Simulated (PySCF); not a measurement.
**X-ray absorption calculation, with input and output: C3H8N (charge +1)**

The run: X-ray absorption calculation of C3H8N, charge +1, SMILES C=[N+](C)C. Method and program: core-valence-separated TDA BHandHLYP/aug-pcX-1 H:pcseg-1, K edges, non-relativistic, gas phase (PySCF 2.14.0).

The geometry comes from this level: PBE0-D3(BJ)/def2-SVP.

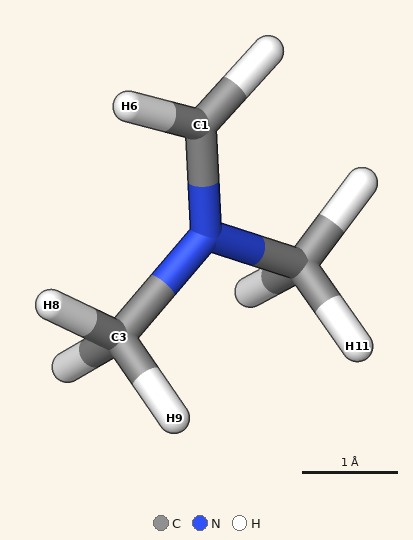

The input geometry (stick view, seen at a tilt; atoms are numbered from 1 in the order of the input). Bond lengths as drawn: C–H 1.09 to 1.10 Å and C–N 1.28 to 1.46 Å.

## Input file
```
{"job": {"kind": "xas", "xc": "BHandHLYP", "basis": {"default": "aug-pcX-1", "H": "pcseg-1"}}, "charge": 1, "multiplicity": 1}
C     -0.618310     0.829357     0.871123
N     -0.100357    -0.005191     0.056165
C      1.279495    -0.472274     0.191446
C     -0.846883    -0.556629    -1.074724
H     -1.653818     1.155412     0.732763
H     -0.024087     1.217129     1.704424
H      1.273130    -1.567015     0.289118
H      1.748836    -0.018374     1.071108
H      1.835114    -0.198735    -0.716827
H     -1.860241    -0.141164    -1.099068
H     -0.314335    -0.307955    -2.003664
H     -0.888807    -1.650004    -0.969793
```

The first line tells a small driver script what to run in PySCF; the rest is the geometry in Å.

Run on 1 CPU thread, shared host.

Run as:
```bash
OMP_NUM_THREADS=1 python <driver script> task.json out
```

## What the program printed
```
coarse grid: 9280 points
cycle   1  E = -173.4111517690  dE =  6.642e-01  |g| = 3.690e-01  |ddm| = 3.386e+00
cycle   2  E = -173.4252191242  dE = -1.407e-02  |g| = 3.546e-01  |ddm| = 7.177e-01
cycle   3  E = -173.4494780221  dE = -2.426e-02  |g| = 6.700e-02  |ddm| = 2.638e-01
cycle   4  E = -173.4501896729  dE = -7.117e-04  |g| = 3.528e-02  |ddm| = 7.224e-02
cycle   5  E = -173.4504672469  dE = -2.776e-04  |g| = 3.267e-03  |ddm| = 2.696e-02
cycle   6  E = -173.4504695319  dE = -2.285e-06  |g| = 1.183e-03  |ddm| = 3.740e-03
final grid: 87592 points
cycle   7  E = -173.4798671425  dE = -4.898e-05  |g| = 3.408e-03  |ddm| = 3.068e-02
cycle   8  E = -173.4798678258  dE = -6.832e-07  |g| = 2.882e-03  |ddm| = 4.799e-03
cycle   9  E = -173.4798696775  dE = -1.852e-06  |g| = 6.314e-04  |ddm| = 2.321e-03
cycle  10  E = -173.4798697517  dE = -7.414e-08  |g| = 2.353e-04  |ddm| = 5.042e-04
cycle  11  E = -173.4798697617  dE = -1.003e-08  |g| = 2.894e-05  |ddm| = 1.472e-04
cycle  12  E = -173.4798697619  dE = -1.826e-10  |g| = 1.091e-05  |ddm| = 2.752e-05
```

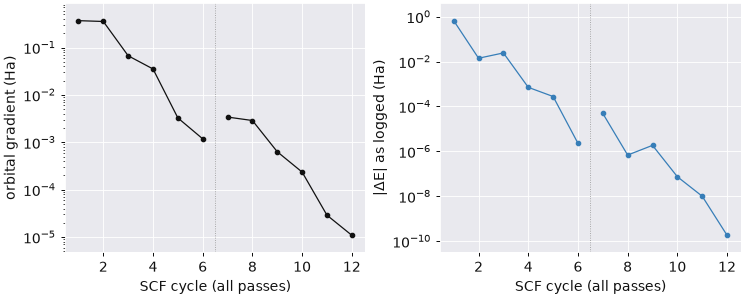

Convergence of the self-consistent field: orbital gradient and size of the energy change against the SCF cycle. The dotted line marks the change from a coarse to the final integration grid. The first 6 cycles use a coarse grid, the final grid takes over at cycle 7, and the field converges after 12 cycles in all.

```
converged SCF energy = -173.4798697619

C K edge
   eV          f      from atoms
  282.338   0.07737   C0
  284.921   0.00003   C2 C3
  284.922   0.00000   C3 C2
  286.767   0.08024   C2 C3
  286.773   0.02552   C3 C2
  287.888   0.01753   C2 C3
  287.889   0.00716   C3 C2
  288.081   0.00847   C2 C3
  288.083   0.05198   C3 C2
  288.444   0.00002   C3 C2
  288.447   0.09273   C2 C3
  289.042   0.01831   C0
  289.316   0.04446   C0
  289.467   0.00704   C2 C3
  289.467   0.00767   C3 C2
  289.827   0.00014   C3 C2

N K edge
   eV          f      from atoms
  398.136   0.05409   N1
  404.623   0.04185   N1
  404.660   0.00662   N1
  405.281   0.00724   N1
  406.112   0.00193   N1
  406.426   0.00390   N1
  406.514   0.00844   N1
  406.731   0.00000   N1
```

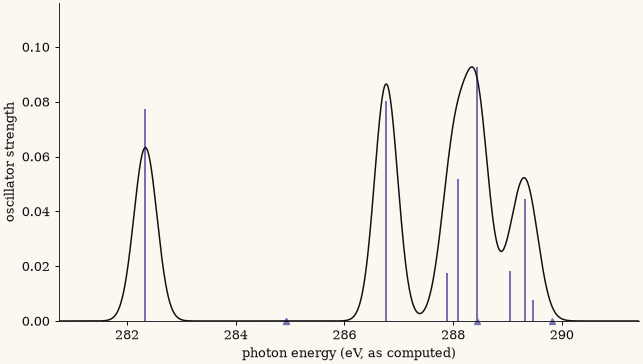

Core excitations at the C K edge, with a Gaussian envelope of 0.5 eV full width. The first lies at 282.34 eV, the strongest at 288.45 eV (f = 0.093).

## Summary

| quantity | value |
| --- | --- |
| outcome | converged |
| total energy | −173.479870 hartree |
| HOMO | −16.37 eV |
| LUMO | −6.12 eV |
| wall time | 10 s |
| peak memory | 0.71 GiB |

Hardware: one thread of Intel Xeon Platinum 8259CL. The machine was shared with other jobs.
